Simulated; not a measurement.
# Where in k electrons pass: Σ3(111) grain boundary in fcc Al with P (substitutional)

Electrons pass Σ3(111) grain boundary in fcc Al with P (substitutional) along the stacking direction (PBE). Each point is one wave vector in the plane, which is kept on the way through; one spin is counted, at the Fermi level. The mesh has 26 × 26 points. The cell repeats in the plane, so there is one such atom to every 14 Å².

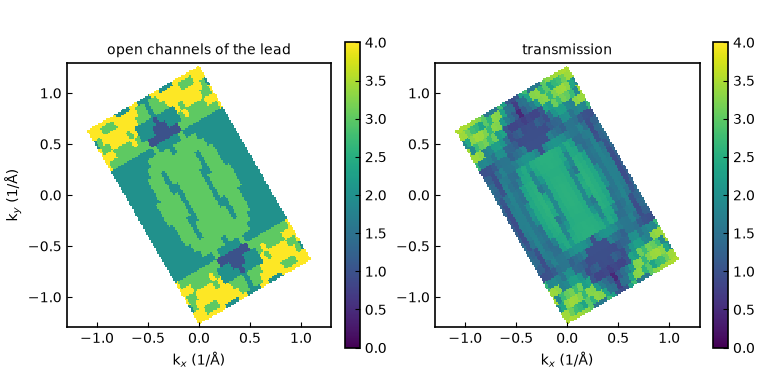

Averaged over the zone the lead offers 2.72 channels a cell and 2.0 pass, 72 %.

Unless a measurement is named, the values are calculated.

Run time: 6 min on 4 threads of Arm Neoverse V1, shared host (SCF and transmission, PBE, Al37P, 38 atoms, k-mesh 10×10×1, cutoff 420 eV).
